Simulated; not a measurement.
# TiSe3: a trial structure relaxed, part 3 of 3

Where does TiSe3 go from the start given, TiAl3 (D0_22) type (I4/mmm, No. 139)?

DFT PBE, scalar-relativistic, plane waves, PAW. Earlier steps stand in the parts before.

## (4) Full relaxation

input.yaml

```yaml
crystal:
  lattice:
    - [-1.8676030577, 1.8676030577, 6.2594408437]
    - [1.8676030577, -1.8676030577, 6.2594408437]
    - [1.8676030577, 1.8676030577, -6.2594408437]
  atoms:
    - { symbol: Ti, position: [0.0, 0.0, 0.0], spin: 1.08 }
    - { symbol: Se, position: [0.5, 0.5, 0.0] }
    - { symbol: Se, position: [0.25, 0.75, 0.5] }
    - { symbol: Se, position: [0.75, 0.25, 0.5] }
basis:
  ecutwfc: 420
kpoints:
  mp_grid: { grid: [18, 18, 18] }
hamiltonian:
  xc: pbe
scf:
  occupations: { method: gaussian, width: 0.1 }
output:
  forces: true
  stress: true
  eigenvalues: true
  populations: true
magnetization:
  spin_polarized: true
relax:
  adjacent_minimum: "off"
  f_tol: 0.01
  max_steps: 80
  cell: { stress_tol: 0.05 }
```

Launch:

```console
dft run input.yaml --threads 1 --pin off --max-ram 2560MiB --backend cpu --events-out ev --progress --plain --runs-dir out
```

Log:

```text
Warning: RAYON_NUM_THREADS=1 ignored (pool sized by the plan → 1); use --threads N
basis.fft_grid_basis auto: the FFT boxes are laid along the combinations [[1, 0, 1], [0, 1, 1], [0, 0, 1]] of the cell's own vectors, 3.735, 3.735 and 6.794 Å long. The dense box has 25×25×48 points. Along the cell's own vectors, as sized, it would have 48×48×48, 3.69 times as many. Of the 16 symmetry operations that the crystal satisfies within crystal.symmetry.tolerance (time reversal apart; of a slab, those that keep its plane) the dense box along the cell's own vectors carries 16, and the one as laid loses 12 of those. basis.fft_grid_basis: typed keeps the cell's own vectors: state it where this run's energies or levels are differenced outside the engine with another run's, or held beside a run that keeps those vectors.
Engine: dft, aarch64-unknown-linux-gnu
Pseudopotentials: kind: paw
Pseudopotential: Ti, paw, valence charge 12, recommended cutoff 420 eV (normal), Ti.paw
Pseudopotential: Se, paw, valence charge 16, recommended cutoff 420 eV (normal), Se.paw
Functional definition: PBE
  parameter kappa = 0.804
  parameter beta = 0.06672455060314922
  exchange = pbe_x(kappa = kappa, mu = beta*pi^2/3)
  correlation = pbe_c(beta = beta)
Crystal: 4 atoms, lattice volume = 87.330 Å³
Basis set: ecut = 420 eV, 1713 PW (Γ), FFT grids on a1+a3, a2+a3, a3, exchange–correlation on 50×50×96 points (8 copies of the dense FFT grid, shifted against one another)
Bands: 37, of which v1, the nominal top of the filled ones, is band 30 counted from 1 (29 counted from 0)
Symmetry: 16 space group operations
Space group: I4/mmm (ITA 139), of the structure as read, at distance tolerance 4.4e-5 Å
Magnetic group: BNS 139.531 (UNI 1191), of the structure as read, at distance tolerance 4.4e-5 Å
k-points: 480 of 5832
Non-local potential: Ti, projectors of the file, l = 0: 3, l = 1: 2, l = 2: 3, l = 3: 1
Non-local potential: Se, projectors of the file, l = 0: 2, l = 1: 2, l = 2: 3, l = 3: 1
PAW form: soft (Blöchl's): semilocal exchange-correlation on the pseudo side does not see the compensation charge
PAW one-centre angular grid: Ti, 590 points (default); XC on 64 Gauss nodes
PAW one-centre angular grid: Se, 590 points (default); XC on 64 Gauss nodes
Initial density: superposition of atomic densities (chi_scale 0.1, normalization cell, long waves kept (reshape's long-wave potential 0.09 eV rms))
Starting moments: Σ|m| = 1.08 μB on 1 of 4 sites
Initial wavefunctions: pseudopotential atomic-orbital guess
Functional: x = pbe(κ = 0.804, μ = 0.2195149727645171), c = pbe(β = 0.06672455060314922)
SCF iter   1: F=—  HF=-18908.437969 eV  |F-HF|=—  |Δ(HF+E_count)|=         —  Δρ=4.21e-2 (↑4.21e-2 ↓3.02e-2)  dr2=1.61e1  dr2_m=6.04e-2  M=1.210 μB ∫|m|=1.385 μB  β_m=0.30  ethr=3.10e-3  ⟨swp⟩=5.5  Hψ=128995  notcnv=0
Mixer restart at iter 1: flushing history
preconditioner: auto → Kerker (q_TF=auto, 2.563 Å⁻¹)  [metal: Δε(μ)=0.001 eV  Ē_g=7.598 eV  σ=0.100 eV  W_gap=0.01  n_scr=24 (ndim 8)  ℏωp=18.6 eV  f_vac=0.000  D(μ)=5.44/eV (n_scr^D=50)]
spin=Collinear: Kerker preconditioning applied to the charge; magnetization (m = ρ↑ − ρ↓) channel mixes plain (no charge-response kernel on spin).
SCF iter   2: F=—  HF=-18908.475767 eV  |F-HF|=—  |Δ(HF+E_count)|=   3.78e-2  Δρ=2.60e-2 (↑2.60e-2 ↓1.91e-2)  dr2=8.15e0  dr2_m=3.17e-2  M=1.232 μB ∫|m|=1.456 μB  β_m=0.53  ethr=3.10e-3  ⟨swp⟩=2.4  Hψ=51136  notcnv=0  defer=1022
SCF iter   3: F=—  HF=-18907.517373 eV  |F-HF|=—  |Δ(HF+E_count)|=   9.58e-1  Δρ=8.38e-3 (↑8.38e-3 ↓7.98e-3)  dr2=8.83e-1  dr2_m=3.44e-3  M=1.225 μB ∫|m|=1.600 μB  β_m=0.68  ethr=3.10e-3  ⟨swp⟩=2.5  Hψ=52107  notcnv=0  defer=1059
SCF iter   4: F=—  HF=-18907.452188 eV  |F-HF|=—  |Δ(HF+E_count)|=   6.52e-2  Δρ=7.49e-3 (↑7.49e-3 ↓4.32e-3)  dr2=1.49e-1  dr2_m=5.28e-3  M=1.050 μB ∫|m|=1.613 μB  β_m=0.84  ethr=1.47e-3  ⟨swp⟩=2.4  Hψ=49412  notcnv=0  defer=1026
SCF iter   5: F=—  HF=-18907.478718 eV  |F-HF|=—  |Δ(HF+E_count)|=         —  Δρ=2.62e-3 (↑2.62e-3 ↓1.27e-3)  dr2=1.85e-2  dr2_m=1.68e-3  M=1.047 μB ∫|m|=1.584 μB  β_m=0.84  ethr=2.48e-4  ⟨swp⟩=2.0  Hψ=55109  notcnv=0  defer=1027
Mixer restart at iter 5: flushing history
SCF iter   6: F=—  HF=-18907.482507 eV  |F-HF|=—  |Δ(HF+E_count)|=   3.79e-3  Δρ=1.10e-3 (↑1.10e-3 ↓7.03e-4)  dr2=7.91e-3  dr2_m=1.59e-4  M=1.046 μB ∫|m|=1.588 μB  β_m=0.91  ethr=3.08e-5  ⟨swp⟩=2.0  Hψ=72173  notcnv=0  defer=1004
SCF iter   7: F=—  HF=-18907.482056 eV  |F-HF|=—  |Δ(HF+E_count)|=   4.52e-4  Δρ=5.38e-4 (↑5.38e-4 ↓4.29e-4)  dr2=3.72e-3  dr2_m=3.15e-5  M=1.045 μB ∫|m|=1.586 μB  β_m=0.86  ethr=1.32e-5  ⟨swp⟩=2.0  Hψ=61400  notcnv=0  defer=1005
SCF iter   8: F=—  HF=-18907.481131 eV  |F-HF|=—  |Δ(HF+E_count)|=   9.25e-4  Δρ=7.32e-4 (↑7.32e-4 ↓2.29e-4)  dr2=5.84e-4  dr2_m=1.17e-4  M=1.035 μB ∫|m|=1.570 μB  β_m=0.93  ethr=6.20e-6  ⟨swp⟩=2.0  Hψ=61161  notcnv=0  defer=1010
SCF iter   9: F=—  HF=-18907.481712 eV  |F-HF|=—  |Δ(HF+E_count)|=   5.81e-4  Δρ=1.80e-4 (↑1.80e-4 ↓1.18e-4)  dr2=9.57e-5  dr2_m=3.35e-6  M=1.035 μB ∫|m|=1.566 μB  β_m=0.96  ethr=9.74e-7  ⟨swp⟩=2.0  Hψ=62897  notcnv=0  defer=997
SCF iter  10: F=—  HF=-18907.481743 eV  |F-HF|=—  |Δ(HF+E_count)|=   3.12e-5  Δρ=5.85e-5 (↑5.85e-5 ↓4.03e-5)  dr2=1.35e-5  dr2_m=3.00e-7  M=1.035 μB ∫|m|=1.567 μB  β_m=0.98  ethr=1.59e-7  ⟨swp⟩=2.2  Hψ=49320  notcnv=0  defer=998
SCF iter  11: F=—  HF=-18907.481743 eV  |F-HF|=—  |Δ(HF+E_count)|=   2.08e-7  Δρ=2.35e-5 (↑2.35e-5 ↓1.79e-5)  dr2=2.96e-6  dr2_m=3.06e-8  M=1.035 μB ∫|m|=1.567 μB  β_m=0.84  ethr=2.25e-8  ⟨swp⟩=2.0  Hψ=62925  notcnv=0  defer=998
SCF iter  12: F=—  HF=-18907.481741 eV  |F-HF|=—  |Δ(HF+E_count)|=   1.74e-6  Δρ=9.47e-6 (↑9.47e-6 ↓7.20e-6)  dr2=1.25e-7  dr2_m=1.52e-8  M=1.035 μB ∫|m|=1.567 μB  β_m=0.91  ethr=4.93e-9  ⟨swp⟩=2.0  Hψ=63057  notcnv=0  defer=998
SCF iter  13: F=—  HF=-18907.481742 eV  |F-HF|=—  |Δ(HF+E_count)|=   5.46e-7  Δρ=5.65e-6 (↑5.65e-6 ↓3.66e-6)  dr2=1.08e-7  dr2_m=1.24e-9  M=1.035 μB ∫|m|=1.567 μB  β_m=0.95  ethr=2.09e-10  ⟨swp⟩=2.0  Hψ=59360  notcnv=0  defer=998
SCF iter  14: F=—  HF=-18907.481742 eV  |F-HF|=—  |Δ(HF+E_count)|=   5.73e-8  Δρ=5.85e-6 (↑5.85e-6 ↓1.61e-6)  dr2=9.56e-8  dr2_m=5.13e-9  M=1.035 μB ∫|m|=1.567 μB  β_m=0.88  ethr=1.80e-10  ⟨swp⟩=2.0  Hψ=64661  notcnv=0  defer=998
SCF iter  15: F=—  HF=-18907.481742 eV  |F-HF|=—  |Δ(HF+E_count)|=   1.05e-8  Δρ=7.12e-7 (↑7.12e-7 ↓4.47e-7)  dr2=1.51e-9  dr2_m=4.21e-11  M=1.035 μB ∫|m|=1.567 μB  β_m=0.94  ethr=1.59e-10  ⟨swp⟩=2.0  Hψ=38359  notcnv=0  defer=998
SCF iter  16: F=-18907.481742 eV  HF=-18907.481742 eV  |F-HF|=1.09e-11  |Δ(HF+E_count)|=  2.73e-10  Δρ=1.88e-7 (↑1.88e-7 ↓1.48e-7)  dr2=1.26e-10  dr2_m=2.75e-12  M=1.035 μB ∫|m|=1.567 μB  ethr=2.52e-12  ⟨swp⟩=5.0  Hψ=128082  notcnv=0
the search or the solves at the SCF's close seem to have found levels that the self-consistency loop had missed (the run counts 1). By its estimate they hold under 1e-12 electrons; where the run keeps them, the occupations were computed again with them
SCF 1 converged in 16 iterations: F = -18907.481742 eV  dr2 = 1.26e-10
relax step   1: F+E_penalty+E_count = -18907.48174171 eV  Δ(F+E_penalty+E_count) = +0.000e0 eV  max|allowed force component| = 3.036e-18 eV/Å  Δτ_max = 0.0000 Å  P = +0.029 GPa  Ω = 87.330 Å³  (16 SCF iters, dr2 threshold 1.00e-7 eV, accepted)
[... 24 lines left out ...]
relax step   2: F+E_penalty+E_count = -18907.49157391 eV  Δ(F+E_penalty+E_count) = -9.832e-3 eV  max|allowed force component| = 1.735e-18 eV/Å  Δτ_max = 0.0000 Å  P = -0.139 GPa  Ω = 89.437 Å³  energy of the carried Pulay correction = -1.428e-4 eV  (12 SCF iters, dr2 threshold 4.00e-7 eV, accepted)
[... 14 lines left out ...]
relax step   3: F+E_penalty+E_count = -18907.49182462 eV  Δ(F+E_penalty+E_count) = -2.507e-4 eV  max|allowed force component| = 1.084e-18 eV/Å  Δτ_max = 0.0000 Å  P = +0.150 GPa  Ω = 89.424 Å³  energy of the carried Pulay correction = -1.384e-4 eV  (9 SCF iters, dr2 threshold 1.72e-7 eV, accepted)
[... 13 lines left out ...]
relax step   4: F+E_penalty+E_count = -18907.49190185 eV  Δ(F+E_penalty+E_count) = -7.723e-5 eV  max|allowed force component| = 3.469e-18 eV/Å  Δτ_max = 0.0000 Å  P = +0.007 GPa  Ω = 89.635 Å³  energy of the carried Pulay correction = -1.541e-4 eV  (8 SCF iters, dr2 threshold 9.58e-8 eV, accepted)
[... 17 lines left out ...]
relax step   5: F+E_penalty+E_count = -18907.49205843 eV  Δ(F+E_penalty+E_count) = -1.566e-4 eV  max|allowed force component| = 3.469e-18 eV/Å  Δτ_max = 0.0000 Å  P = +0.007 GPa  Ω = 89.635 Å³  stress off target by 9.71e-3 GPa  SCF on the basis re-selected at this cell (its energy is not comparable with the rows above)  (12 SCF iters)
basis re-selected at this cell: Δ(F+E_penalty+E_count) = -1.566e-4 eV, ΔP = +0.000 GPa vs the last step (what re-selecting the basis moved, of the pressure what is left beyond the Pulay correction that the steps carried, after the strain that the cell walked since its last selection, with what the two solves' SCF thresholds leave and, on support functions, any second-order correction that the steps lacked; it is no measure of the basis error at this ecutwfc). This SCF's stress stands 9.71e-3 GPa from its target on what of the cell is left free (relax.cell.stress_tol is 5.00e-2 GPa) and its largest allowed force component is 3.47e-18 eV/Å (relax.f_tol is 1.00e-2 eV/Å): within both
SCF converged after 12 iterations
Magnetization: 1.0968 μB (30.5484 up, 29.4516 down)
Absolute magnetization: 1.5688 μB (∫|ρ↑−ρ↓|, with the PAW one-centre terms)
Spin contamination: 0.1113 ħ² per cell (⟨S²⟩ above its minimum at these occupations)
Per-site moments (μB) at R_I (Å): [(1.0656948239205337, 1.0852627277243068), (-0.08888972512674527, 1.0852627277243068), (-0.04533318125243173, 1.0852627277243063), (-0.045333181252431555, 1.0852627277243063)]
Free energy (F): -18907.492058 eV
Harris-Foulkes:  -18907.492058 eV  (|F-HF|=0.00e0)
Internal energy: -18907.473509 eV  (E = F + TS)
E sigma→0 (E₀):  -18907.482784 eV
Entropy (-TS):   -0.018550 eV (-4.637 meV/atom)
Fermi energy:    9.993344 eV
--- Per-component energies (eV) ---
  E_band       = -1293.465741
  E_kinetic    = 624.385530
  E_local      = -7966.792019  (includes V_loc(G=0)·N_el)
  E_nonlocal   = -1773.638489
  E_hartree    = 3877.569550
  E_xc         = -408.771767
  E_vxc        = -414.739138  (∫ρ·V_xc dr)
  E_paw        = -6783.710252  (= ΣΔE_a)
  E_vpaw       = 482.180996  (= ΣTr[D̂ρ^β])
  E_aug_tail   = -0.001728  (compensation charges beyond the density's cutoff)
  E_ewald      = -6476.514334
  E_smearing   = -0.018550  (= −TS)
  E_closure    = 0.000000  (closes the sum)
  Σ components = -18907.492058   (vs F -18907.492058, Δ=0.00e0)
--- Forces (eV/Å), atoms counted from 1 ---
  atom   1  Ti     0.00000000     0.00000000    -0.00000000
  atom   2  Se     0.00000000     0.00000000     0.00000000
  atom   3  Se     0.00000000    -0.00000000     0.00000000
  atom   4  Se    -0.00000000    -0.00000000    -0.00000000
  max |Σ_I F_I| component: 2.60e-18 eV/Å
--- Stress (GPa, compression-positive) ---
        0.006029       0.000000       0.000000
        0.000000       0.006029      -0.000000
        0.000000      -0.000000       0.009705
  P = ⅓ Tr σ = 0.0073 GPa (0.073 kbar)
--- Band table (eV; the first three rows and the last of 960) ---
  k-point 0 ↑: bands = ["-48.2858", "-38.4023", "-38.3772", "-38.3465", "-38.3201", "-38.2218", "-38.2218", "-38.2079", "-38.2079", "-38.1836", "-38.1535", "-37.9217", "-37.9094", "-37.8862", "-37.8862", "-37.8833", "-24.6206", "-24.5092", "-24.5092", "-5.9555", "-3.6872", "0.3644", "4.2656", "5.3593", "5.3593", "7.9701", "7.9701", "8.3083", "8.9164", "9.7231", "9.8606", "9.8606", "9.8954", "10.9030", "12.2602", "13.5468", "13.5989"]
[... 3 lines left out ...]
--- Relaxed structure (4 steps of the walk, 4 accepted, 1 SCFs on fresh bases) ---
  F+E_penalty+E_count = -18907.49205843 eV   max|allowed force component| = 3.469e-18 eV/Å   (the final SCF, on the basis selected at the relaxed cell)
  cell:  # Å, volume = 89.6348 Å³
    - [-1.8603554767099808, 1.8603554767099808, 6.4747761206431225]
    - [1.8603554767099808, -1.8603554767099808, 6.4747761206431225]
    - [1.8603554767099808, 1.8603554767099808, -6.4747761206431225]
  atoms:
    - { symbol: Ti, position: [4.0282456243827034e-35, -1.3011233366753542e-34, -8.982987742372062e-35] }
    - { symbol: Se, position: [0.5, 0.5, -1.8133733771531353e-34] }
    - { symbol: Se, position: [0.25000000000000006, 0.7499999999999999, 0.49999999999999994] }
    - { symbol: Se, position: [0.7499999999999999, 0.25000000000000006, 0.49999999999999994] }
--- Löwdin populations: 4 sites ---
  site symbol       q [e]    m [muB]
     0     Ti     11.1942     1.3693
     1     Se     16.4574    -0.1541
     2     Se     16.0755    -0.0672
     3     Se     16.0755    -0.0672
  spilling = 0.003291 (of n_electrons = 60.000000)
```

Run time: 20 min. Hardware: 1 thread of Arm Neoverse V1, shared host; peak memory 2.1 GiB.

Relaxation path:

| step | energy from step 1 (eV/cell) | largest force component (eV/Å) | pressure (GPa) | volume (Å³) |
| --- | --- | --- | --- | --- |
| 1 | 0.0000 | 0.0000 | 0.03 | 87.33 |
| 2 | -0.0098 | 0.0000 | -0.14 | 89.44 |
| 3 | -0.0101 | 0.0000 | 0.15 | 89.42 |
| 4 | -0.0102 | 0.0000 | 0.01 | 89.63 |
| 5 | -0.0103 | 0.0000 | 0.01 | 89.63 |

Step 1 is the start. Step 5 repeats the geometry before it on a plane-wave basis chosen anew for that cell, so its energy need not be comparable with the rows above.

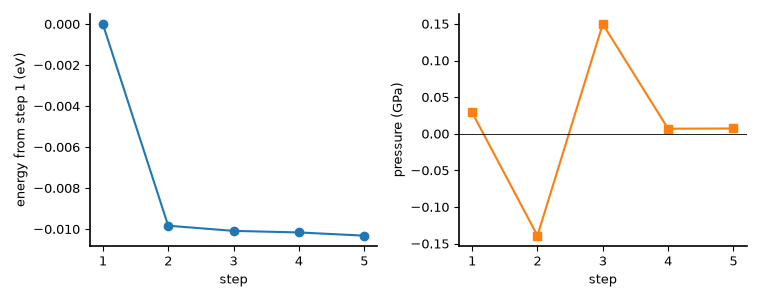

Energy and pressure along the relaxation.

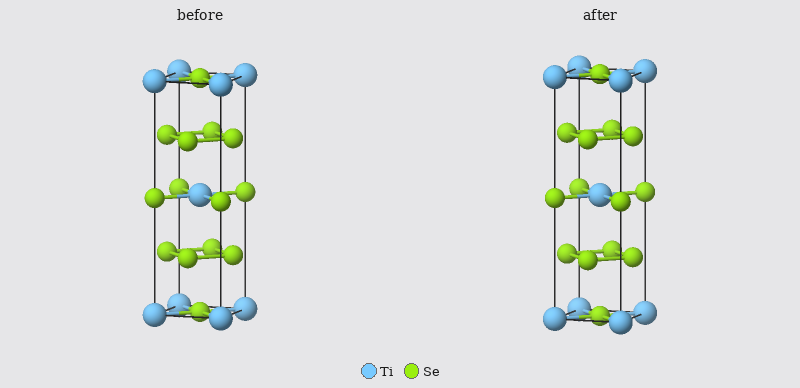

Before and after, at one scale.

Lengths and angles in the start's conventional setting:

|  | before | after | change |
| --- | --- | --- | --- |
| a (Å) | 3.735 | 3.721 | -0.4 % |
| b (Å) | 3.735 | 3.721 | -0.4 % |
| c (Å) | 12.519 | 12.950 | +3.4 % |
| volume (Å³/atom) | 21.83 | 22.41 | +2.6 % |
| shortest distance (Å) | 2.641 | 2.631 | -0.4 % |
| space group (0.01 Å) | I4/mmm | I4/mmm | same |

The run keeps the 16 symmetry operations of the start, so it could not have lowered the symmetry.

By site:

```csv
atom,moment in the atom's sphere (μB),Löwdin electrons
Ti1,1.07,11.19
Se2,-0.09,16.46
Se3,-0.05,16.08
Se4,-0.05,16.08
```

The Löwdin counts miss 0.20 of the 60 electrons, which the atomic orbitals do not span, so they are no charges.

## (5) Results

What follows sums up all 3 parts. Changes of volume or cell count from the first structure of part 1.

Formation energies count from the elements, computed with the same settings in runs not shown here.

| quantity | value |
| --- | --- |
| cell (conventional) | a = 3.721 Å, b = 3.721 Å, c = 12.950 Å, α = 90.00°, β = 90.00°, γ = 90.00° |
| space group | I4/mmm (No. 139) |
| volume | 22.41 Å³/atom |
| gap on the mesh | none (metal) |
| formation energy from the elements | -0.145 eV/atom |
| largest moment | 1.07 μB |

The space group stayed I4/mmm, and from the first guess the volume went from 23.32 to 22.41 Å³/atom. With -0.14 eV/atom it lies under the elements, which doesn't yet make it stable against other compounds of them.
